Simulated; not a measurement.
# Ta3Ru: further runs on a relaxed guess

The task, for Ta3Ru: fit an equation of state.

Program: an electronic-structure code. Level of theory: DFT PBE, scalar-relativistic, plane waves, PAW. These are calculated values, not measurements.

1 further run of the same task is left out (set aside as unsound or not needed).

## 1. The system as given

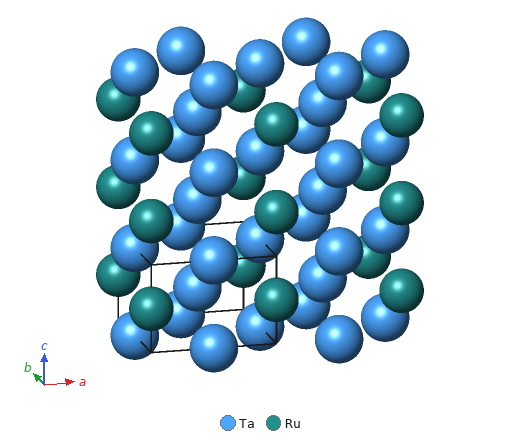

The starting structure, seen slightly off an axis (tantalum blue, ruthenium teal). 2×1×3 cells are drawn. Atoms on the faces are drawn again on the opposite ones.

Coordinates:

```cif
data_structure
_symmetry_space_group_name_H-M 'P 1'
_symmetry_Int_Tables_number 1
_cell_length_a 4.5828
_cell_length_b 4.5828
_cell_length_c 3.2274
_cell_angle_alpha 90.000
_cell_angle_beta 90.000
_cell_angle_gamma 90.000
_cell_volume 67.78
loop_
_atom_site_label
_atom_site_type_symbol
_atom_site_fract_x
_atom_site_fract_y
_atom_site_fract_z
_atom_site_occupancy
Ta1 Ta 0.00000 0.50000 0.00000 1
Ta2 Ta 0.50000 0.50000 0.50000 1
Ta3 Ta 0.50000 0.00000 0.00000 1
Ru1 Ru 0.00000 0.00000 0.50000 1
```

The cell was relaxed beforehand at this level, from a generated guess; it needn't be the stable form of this composition. At a tolerance of 0.05 Å it has space group P4/mmm (No. 123); it has 16.95 Å³/atom, an uncorrected energy of -0.25 eV/atom over the elements and, on its mesh, gap none (metal).

## 2. The cell scaled to 0.97 of its volume

input.yaml

```yaml
crystal:
  lattice:
    - [4.5364913928, 0.0, 0.0]
    - [0.0, 4.5364913928, 0.0]
    - [0.0, 0.0, 3.1947634507]
  atoms:
    - { symbol: Ta, position: [0.0, 0.5, 0.0] }
    - { symbol: Ta, position: [0.5, 0.5, 0.5] }
    - { symbol: Ta, position: [0.5, 0.0, 0.0] }
    - { symbol: Ru, position: [0.0, 0.0, 0.5] }
basis:
  ecutwfc: 420
kpoints:
  mp_grid: { grid: [10, 10, 14] }
hamiltonian:
  xc: pbe
scf:
  occupations: { method: gaussian, width: 0.1 }
output:
  forces: true
  stress: true
  eigenvalues: true
relax:
  adjacent_minimum: "off"
  f_tol: 0.01
  max_steps: 30
  cell: { stress_tol: 0.1, fix: [volume] }
```

Launch:

```bash
$ dft run input.yaml --threads 1 --pin off --max-ram 2560MiB --backend cpu --events-out ev --progress --plain --runs-dir out
```

The log of the run, cut to the lines that bear on the results:

```text
Warning: RAYON_NUM_THREADS=1 ignored (pool sized by the plan → 1); use --threads N
[...]
Pseudopotentials: kind: paw
Pseudopotential: Ta, paw, valence charge 13, recommended cutoff 420 eV (normal), Ta.paw
Pseudopotential: Ru, paw, valence charge 16, recommended cutoff 420 eV (normal), Ru.paw
Functional definition: PBE
[...]
Crystal: 4 atoms, lattice volume = 65.747 Å³
Basis set: ecut = 420 eV, 1275 PW (Γ), exchange–correlation on 64×64×48 points (8 copies of the dense FFT grid, shifted against one another)
Bands: 33, of which v1, the nominal top of the filled ones, is band 28 counted from 1 (27 counted from 0)
Symmetry: 16 space group operations
Space group: P4/mmm (ITA 123), of the structure as read, at distance tolerance 4.0e-5 Å
[...]
        7.281737       0.000000       0.000000
        0.000000       7.281737       0.000000
        0.000000       0.000000       7.282346
  P = ⅓ Tr σ = 7.2819 GPa (72.819 kbar)
--- Band table (eV; the first three rows and the last of 168) ---
[...]
--- Relaxed structure (3 steps of the walk, 2 accepted, 1 SCFs on fresh bases) ---
  F+E_penalty+E_count = -35676.38823195 eV   max|allowed force component| = 2.998e-29 eV/Å   (the final SCF, on the basis selected at the relaxed cell)
  cell:  # Å, volume = 65.7474 Å³
    - [4.53511074799895, 0.0, 0.0]
    - [0.0, 4.53511074799895, 0.0]
    - [0.0, 0.0, 3.1967089401043784]
  atoms:
    - { symbol: Ta, position: [-3.1673780102968484e-48, 0.5, 0.0] }
    - { symbol: Ta, position: [0.5, 0.5, 0.5] }
    - { symbol: Ta, position: [0.5, -2.111585340197899e-48, 0.0] }
    - { symbol: Ru, position: [-1.0407099176689644e-47, -9.049651457990996e-49, 0.5] }
```

Run time: 58 s. Hardware: 1 thread of Intel Xeon at 2.70GHz, shared host; peak memory 0.58 GiB.

Relaxation path:

```
step  energy from step 1 (eV/cell)  largest force component (eV/Å)  pressure (GPa)  volume (Å³)
   1                        0.0000                          0.0000            7.28        65.75
   2                        0.0001                          0.0000            7.28        65.75
   3                        0.0000                          0.0000            7.28        65.75
   4                        0.0000                          0.0000            7.28        65.75
```

Step 1 is the start. Step 4 repeats the geometry before it on a plane-wave basis chosen anew for that cell, so its energy need not be comparable with the rows above. Step 2 was tried and not accepted.

|  | before | after | change |
| --- | --- | --- | --- |
| a (Å) | 4.536 | 4.535 | 0.0 % |
| b (Å) | 4.536 | 4.535 | 0.0 % |
| c (Å) | 3.195 | 3.197 | +0.1 % |
| volume (Å³/atom) | 16.44 | 16.44 | 0.0 % |
| shortest distance (Å) | 2.774 | 2.774 | 0.0 % |
| space group (0.01 Å) | P4/mmm | P4/mmm | same |

The run keeps the 16 symmetry operations of the start, so it could not have lowered the symmetry.

## 3. A run with other settings

input.yaml, as its differences from that of step 2:

```diff
@@ -18,6 +18,7 @@
   occupations: { method: gaussian, width: 0.1 }
+  convergence: { dr2_threshold: 0.0001 }
 output:
   forces: true
+  eigenvalues: true
   stress: true
-  eigenvalues: true
 relax:
```

Launch:

```bash
$ dft run input.yaml --threads 1 --pin off --max-ram 2560MiB --backend cpu --events-out ev --progress --plain --runs-dir out
```

The log of the run, cut to the lines that bear on the results:

```text
Warning: scf.convergence.dr2_threshold = 1e-4 eV is looser than this run's default, which is 1e-7 eV or tighter. The error in the forces grows as the threshold's square root, so leave the key out unless less accurate forces are enough
Warning: relax.cell: scf.convergence.dr2_threshold = 1e-4 eV is looser than the 1.6e-9 eV advised for a relaxation that steers and ends on the stress (1e-10 eV for each atom of the cell: 4, times the square of relax.cell.stress_tol = 0.1 GPa over its default 0.05). What an SCF threshold [...]
Warning: RAYON_NUM_THREADS=1 ignored (pool sized by the plan → 1); use --threads N
[...]
[... 1 set-up line as earlier in the session ...]
[...]
       -0.000000      -0.000000       7.282471
  P = ⅓ Tr σ = 7.2819 GPa (72.819 kbar)
--- Band table (eV; the first three rows and the last of 168) ---
[...]
--- Relaxed structure (3 steps of the walk, 2 accepted, 1 SCFs on fresh bases) ---
  F+E_penalty+E_count = -35676.38823195 eV   max|allowed force component| = 4.773e-29 eV/Å   (the final SCF, on the basis selected at the relaxed cell)
  cell:  # Å, volume = 65.7474 Å³
    - [4.535111993179102, 1.3529475616690092e-35, 0.0]
    - [1.3529475616690092e-35, 4.535111993179102, 0.0]
    - [0.0, 0.0, 3.1967071846998887]
  atoms:
    - { symbol: Ta, position: [-4.464485943061375e-47, 0.5, 0.0] }
    - { symbol: Ta, position: [0.5, 0.5, 0.5000000000000001] }
    - { symbol: Ta, position: [0.5, 1.6704779438076223e-52, 0.0] }
    - { symbol: Ru, position: [-1.5686062527184392e-47, 4.8264807775951976e-48, 0.5000000000000001] }
```

Run time: 60 s. Hardware: 1 thread of Intel Xeon at 2.70GHz, shared host; peak memory 0.57 GiB.

## 4. Checking the result

The program finished normally, with warnings (force scf threshold loose, stress scf threshold loose). Its log warns: «scf.convergence.dr2_threshold = 1e-4 eV is looser than this run's default, which is 1e-7 eV or tighter. The error in the forces grows as the threshold's square root ...»

The threshold asked is loose, but the program put off the close and ended at dr2 = 1.2e-14, so little accuracy was lost here.

To undo it: delete scf.convergence.dr2_threshold (the default then holds).

```
    run     ending  energy change  pressure (GPa)  gap (eV)  force (eV/Å)  cycles  time
 step 2  converged              0             7.3      0.00          0.00       -  58 s
altered  converged   0.0 meV/atom             7.3      0.00          0.00       -  60 s
```

The changed convergence setting doesn't alter the result here (within 0.5 meV/atom).

## 5. Point at V/V0 = 1.03

input.yaml, as its differences from that of step 2:

```diff
@@ -2,5 +2,5 @@
   lattice:
-    - [4.5364913928, 0.0, 0.0]
-    - [0.0, 4.5364913928, 0.0]
-    - [0.0, 0.0, 3.1947634507]
+    - [4.6281623819, 0.0, 0.0]
+    - [0.0, 4.6281623819, 0.0]
+    - [0.0, 0.0, 3.2593215199]
   atoms:
```

Launch:

```bash
$ dft run input.yaml --threads 1 --pin off --max-ram 2560MiB --backend cpu --events-out ev --progress --plain --runs-dir out
```

The log of the run, cut to the lines that bear on the results:

```text
[...]
relax step   2: F+E_penalty+E_count = -35676.39267039 eV  Δ(F+E_penalty+E_count) = -1.368e-9 eV  max|allowed force component| = 3.372e-29 eV/Å  Δτ_max = 0.0000 Å  P = -6.258 GPa  Ω = 69.814 Å³  fix = [volume]  reactions: volume -6.258 GPa  stress off target by 9.36e-2 GPa on what of the [...]
SCF converged after 8 iterations
Free energy (F): -35676.392670 eV
[...]
E sigma→0 (E₀):  -35676.387901 eV
[...]
  F+E_penalty+E_count = -35676.39267039 eV   max|allowed force component| = 3.372e-29 eV/Å   (the final SCF, on the basis selected at the relaxed cell)
  cell:  # Å, volume = 69.8143 Å³
    - [4.6281623819, 0.0, 0.0]
    - [0.0, 4.6281623819, 0.0]
    - [0.0, 0.0, 3.2593215199]
  atoms:
    - { symbol: Ta, position: [0.0, 0.5, 0.0] }
    - { symbol: Ta, position: [0.5, 0.5, 0.5] }
    - { symbol: Ta, position: [0.5, 0.0, 0.0] }
    - { symbol: Ru, position: [0.0, 0.0, 0.5] }
```

It took 36 s on 1 thread of Intel Xeon at 2.70GHz, shared host; peak memory 0.58 GiB.

## 6. The cell scaled to 0.94 of its volume

input.yaml, as its differences from that of step 5:

```diff
@@ -2,5 +2,5 @@
   lattice:
-    - [4.6281623819, 0.0, 0.0]
-    - [0.0, 4.6281623819, 0.0]
-    - [0.0, 0.0, 3.2593215199]
+    - [4.4878665754, 0.0, 0.0]
+    - [0.0, 4.4878665754, 0.0]
+    - [0.0, 0.0, 3.1634074669]
   atoms:
```

Launch:

```bash
$ dft run input.yaml --threads 1 --pin off --max-ram 2560MiB --backend cpu --events-out ev --progress --plain --runs-dir out
```

The log of the run, cut to the lines that bear on the results:

```text
Warning: RAYON_NUM_THREADS=1 ignored (pool sized by the plan → 1); use --threads N
[...]
[... 4 set-up lines as earlier in the session ...]
[...]
Crystal: 4 atoms, lattice volume = 63.714 Å³
[...]
--- Relaxed structure (1 steps of the walk, 1 accepted, 1 SCFs on fresh bases) ---
  F+E_penalty+E_count = -35676.24342949 eV   max|allowed force component| = 2.964e-28 eV/Å   (the final SCF, on the basis selected at the relaxed cell)
  cell:  # Å, volume = 63.7140 Å³
    - [4.4878665754, 0.0, 0.0]
    - [0.0, 4.4878665754, 0.0]
    - [0.0, 0.0, 3.1634074669]
  atoms:
    - { symbol: Ta, position: [0.0, 0.5, 0.0] }
    - { symbol: Ta, position: [0.5, 0.5, 0.5000000000000001] }
    - { symbol: Ta, position: [0.5, 0.0, 0.0] }
    - { symbol: Ru, position: [0.0, 0.0, 0.5000000000000001] }
```

Run time: 31 s. Hardware: 1 thread of Intel Xeon at 2.70GHz, shared host; peak memory 0.57 GiB.

The steps of the relaxation:

| step | E - E(step 1) (eV/cell) | largest force component (eV/Å) | pressure (GPa) | volume (Å³) |
| --- | --- | --- | --- | --- |
| 1 | 0.0000 | 0.0000 | 15.75 | 63.71 |
| 2 | 0.0000 | 0.0000 | 15.75 | 63.71 |

Step 1 is the start. Step 2 repeats the geometry before it on a plane-wave basis chosen anew for that cell, so its energy need not be comparable with the rows above.

|  | before | after | change |
| --- | --- | --- | --- |
| a (Å) | 4.488 | 4.488 | 0.0 % |
| b (Å) | 4.488 | 4.488 | 0.0 % |
| c (Å) | 3.163 | 3.163 | 0.0 % |
| volume (Å³/atom) | 15.93 | 15.93 | 0.0 % |
| shortest distance (Å) | 2.745 | 2.745 | 0.0 % |
| space group (0.01 Å) | P4/mmm | P4/mmm | same |

The run keeps the 16 symmetry operations of the start, so it could not have lowered the symmetry.

## 7. Variant: xc r2scan, occupations.method cold, occupations.width 0.025, ecutwfc left out

input.yaml

```yaml
crystal:
  lattice:
    - [4.4878665754, 0.0, 0.0]
    - [0.0, 4.4878665754, 0.0]
    - [0.0, 0.0, 3.1634074669]
  atoms:
    - { symbol: Ta, position: [0.0, 0.5, 0.0] }
    - { symbol: Ta, position: [0.5, 0.5, 0.5] }
    - { symbol: Ta, position: [0.5, 0.0, 0.0] }
    - { symbol: Ru, position: [0.0, 0.0, 0.5] }
kpoints:
  mp_grid: { grid: [10, 10, 14] }
hamiltonian:
  xc: r2scan
scf:
  occupations: { method: cold, width: 0.025 }
output:
  forces: true
  eigenvalues: true
  stress: true
```

Launch:

```bash
$ dft run input.yaml --threads 1 --pin off --max-ram 2560MiB --backend cpu --events-out ev --progress --plain --runs-dir out
```

The log of the run:

```text
Warning: RAYON_NUM_THREADS=1 ignored (pool sized by the plan → 1); use --threads N
Engine: dft, x86_64-unknown-linux-gnu
[... 1 set-up line as earlier in the session ...]
Pseudopotential: Ta, paw, valence charge 13, recommended cutoff 500 eV (meta_gga), Ta.paw
Pseudopotential: Ru, paw, valence charge 16, recommended cutoff 500 eV (meta_gga), Ru.paw
Functional definition: r2SCAN
  parameter k0 = 0.174
  parameter k1 = 0.065
  parameter a1 = 4.9479
  exchange = r2scan_x(k0 = k0, k1 = k1, a1 = a1)
  correlation = r2scan_c
Crystal: 4 atoms, lattice volume = 63.714 Å³
Basis set: ecut = 500 eV, 1583 PW (Γ), exchange–correlation on 144×144×96 points (64 copies of the dense FFT grid, shifted against one another)
Bands: 33, of which v1, the nominal top of the filled ones, is band 28 counted from 1 (27 counted from 0)
[... 2 set-up lines as earlier in the session ...]
k-points: 168 of 1400
Non-local potential: Ta, projectors of the file, l = 0: 3, l = 1: 2, l = 2: 2, l = 3: 1
Non-local potential: Ru, projectors of the file, l = 0: 3, l = 1: 2, l = 2: 2, l = 3: 1
PAW form: soft (Blöchl's): semilocal exchange-correlation on the pseudo side does not see the compensation charge
PAW frozen core: Ta, regenerated for the run's functional (the file was generated under x = pbe(κ = 0.804, μ = 0.2195149727645171), c = pbe(β = 0.06672455060314922))
PAW frozen core: Ru, regenerated for the run's functional (the file was generated under x = pbe(κ = 0.804, μ = 0.2195149727645171), c = pbe(β = 0.06672455060314922))
PAW one-centre angular grid: Ta, 590 points (default); XC on 160 Gauss nodes
PAW one-centre angular grid: Ru, 590 points (default); XC on 160 Gauss nodes
Initial density: superposition of atomic densities (neutral atoms: chi_scale 0, normalization atom), corrected by the library's trained network
Initial wavefunctions: pseudopotential atomic-orbital guess
Functional: x = r2scan, c = r2scan; τ floored in thin density (d = 2e-4 eV/Å³)
SCF iter   1: F=—  HF=-35724.652629 eV  |F-HF|=—  |Δ(HF+E_count)|=         —  Δρ=1.84e-2  dr2=4.18e-1  dr2_τ=1.19e-1  ethr=1.77e-3  ⟨swp⟩=5.9  Hψ=20021  notcnv=0
preconditioner: auto → Kerker (q_TF=auto, 2.662 Å⁻¹)  [metal: Δε(μ)=0.006 eV  Ē_g=5.017 eV  σ=0.025 eV  W_gap=0.16  n_scr=18 (ndim 8)  ℏωp=22.3 eV  f_vac=0.000  D(μ)=1.59/eV (n_scr^D=10)]
SCF iter   2: F=—  HF=-35724.688587 eV  |F-HF|=—  |Δ(HF+E_count)|=   3.60e-2  S|Δr|=    0.00e0  Δρ=8.76e-3  dr2=6.02e-2  dr2_τ=2.24e-2  ethr=7.60e-4  ⟨swp⟩=2.3  Hψ=9044  notcnv=0  defer=198
SCF iter   3: F=—  HF=-35724.684876 eV  |F-HF|=—  |Δ(HF+E_count)|=   3.71e-3  S|Δr|=    0.00e0  Δρ=3.98e-3  dr2=8.12e-3  dr2_τ=7.07e-4  ethr=1.09e-4  ⟨swp⟩=2.0  Hψ=8953  notcnv=0  defer=198
SCF iter   4: F=—  HF=-35724.685507 eV  |F-HF|=—  |Δ(HF+E_count)|=   6.31e-4  S|Δr|=    0.00e0  Δρ=8.44e-4  dr2=5.38e-4  dr2_τ=9.16e-5  ethr=1.48e-5  ⟨swp⟩=2.0  Hψ=8322  notcnv=0  defer=198
SCF iter   5: F=—  HF=-35724.685525 eV  |F-HF|=—  |Δ(HF+E_count)|=   1.73e-5  S|Δr|=    0.00e0  Δρ=2.21e-4  dr2=4.25e-5  dr2_τ=2.26e-6  ethr=9.79e-7  ⟨swp⟩=2.0  Hψ=7457  notcnv=0  defer=198
SCF iter   6: F=—  HF=-35724.685521 eV  |F-HF|=—  |Δ(HF+E_count)|=   3.65e-6  S|Δr|=    0.00e0  Δρ=4.32e-5  dr2=1.73e-6  dr2_τ=1.90e-7  ethr=7.73e-8  ⟨swp⟩=2.0  Hψ=7367  notcnv=0  defer=198
SCF iter   7: F=-35724.685521 eV  HF=-35724.685521 eV  |F-HF|=1.54e-9  |Δ(HF+E_count)|=   1.10e-7  S|Δr|=    0.00e0  Δρ=9.77e-6  dr2=4.76e-8  dr2_τ=9.09e-9  ethr=1.82e-10  ⟨swp⟩=8.5  Hψ=26799  notcnv=0
SCF 1 converged in 7 iterations: F = -35724.685521 eV  dr2 = 4.76e-8
SCF converged after 7 iterations
Stability not checked: this state was not tested for a lower state beside it, because cold or Methfessel-Paxton smearing, or corrected tetrahedra, fill the levels in a way that the test cannot read (fill_not_monotonic; see scf.lower_state_search)
Free energy (F): -35724.685521 eV
Harris-Foulkes:  -35724.685521 eV  (|F-HF|=1.54e-9)
Internal energy: -35724.685600 eV  (E = F + TS)
E sigma→0 (E₀):  -35724.685547 eV
Entropy (-TS):   0.000079 eV (0.020 meV/atom)
Fermi energy:    21.148387 eV
--- Per-component energies (eV) ---
  E_band       = -367.444765
  E_kinetic    = 1623.428020
  E_local      = -2913.531706  (includes V_loc(G=0)·N_el)
  E_nonlocal   = 389.344340
  E_hartree    = 1005.214195
  E_xc         = -801.092654
  E_vxc        = -938.405920  (∫ρ·V_xc dr)
  E_paw        = -28749.272427  (= ΣΔE_a)
  E_vpaw       = -591.530841  (= ΣTr[D̂ρ^β])
  E_aug_tail   = 0.000326  (compensation charges beyond the density's cutoff)
  E_vtau       = 52.824600  (kinetic-family band-sum trace: ∫τ·v_τ [+ j·A + Jᵃ·Aᵃ] dr)
  E_ewald      = -6276.195898
  E_core_change = -2.579796  (= ΣΔE_core)
  E_smearing   = 0.000079  (= −TS)
  E_closure    = 0.000000  (closes the sum)
  Σ components = -35724.685521   (vs F -35724.685521, Δ=0.00e0)
--- Forces (eV/Å), atoms counted from 1 ---
  atom   1  Ta     0.00000000     0.00000000     0.00000000
  atom   2  Ta     0.00000000    -0.00000000    -0.00000000
  atom   3  Ta     0.00000000    -0.00000000    -0.00000000
  atom   4  Ru     0.00000000    -0.00000000     0.00000000
  max |Σ_I F_I| component: 7.72e-29 eV/Å
--- Stress (GPa, compression-positive) ---
       11.955942      -0.000000      -0.000000
       -0.000000      11.955942      -0.000000
       -0.000000      -0.000000      12.019735
  P = ⅓ Tr σ = 11.9772 GPa (119.772 kbar)
--- Band table (eV; the first three rows and the last of 168) ---
  k-point 0: bands = ["-53.9484", "-48.1875", "-48.1387", "-47.3700", "-23.1618", "-23.1601", "-23.1601", "-14.6265", "-14.6265", "-14.1226", "-14.0463", "-14.0463", "-13.8752", "-13.0082", "-12.9219", "-12.9219", "12.2921", "15.3921", "15.4725", "15.7633", "15.9187", "17.7845", "17.7845", "20.2158", "20.6524", "20.6524", "22.2221", "22.3741", "22.5384", "22.5384", "24.4495", "25.6068", "26.1679"]
  k-point 1: bands = ["-53.9479", "-48.1859", "-48.1379", "-47.3702", "-23.1675", "-23.1588", "-23.1588", "-14.6104", "-14.6104", "-14.1329", "-14.0455", "-14.0455", "-13.8931", "-13.0368", "-12.9396", "-12.9396", "12.4226", "15.5154", "15.5808", "15.8278", "16.0402", "17.7734", "17.7734", "20.2749", "20.6175", "20.6175", "22.1676", "22.3344", "22.3344", "22.4015", "24.5027", "25.6805", "26.0193"]
  k-point 2: bands = ["-53.9466", "-48.1812", "-48.1357", "-47.3709", "-23.1835", "-23.1552", "-23.1552", "-14.5636", "-14.5636", "-14.1610", "-14.0425", "-14.0425", "-13.9429", "-13.1169", "-12.9915", "-12.9915", "12.8039", "15.8677", "15.8880", "16.0199", "16.3916", "17.7480", "17.7480", "20.4534", "20.5147", "20.5147", "21.8515", "21.8515", "21.9891", "22.4711", "24.6544", "25.4738", "25.4738"]
  k-point 167: bands = ["-53.9391", "-48.1380", "-48.1380", "-47.3752", "-23.2979", "-23.1441", "-23.1441", "-14.8200", "-14.5513", "-14.5513", "-14.2530", "-13.9448", "-13.8483", "-13.0641", "-13.0641", "-12.9157", "15.3537", "15.3537", "15.4892", "15.7052", "17.3909", "18.0900", "18.0900", "18.7979", "21.4266", "21.7394", "22.0893", "22.5907", "22.5907", "23.0932", "24.3059", "24.3059", "25.9739"]
```

It took 30 s on 1 thread of Intel Xeon at 2.70GHz, shared host; peak memory 0.73 GiB.

```
    run     ending   energy change  pressure (GPa)  gap (eV)  force (eV/Å)  cycles  time
 step 6  converged               -            15.8      0.00          0.00       -  31 s
variant  converged  not comparable            12.0      0.00          0.00       7  30 s
```

After a change of functional the difference of the totals has no physical meaning; the pressure goes from 15.8 to 12.0 GPa. The smearing and cutoff changed too.

[end of part 1 of 4]
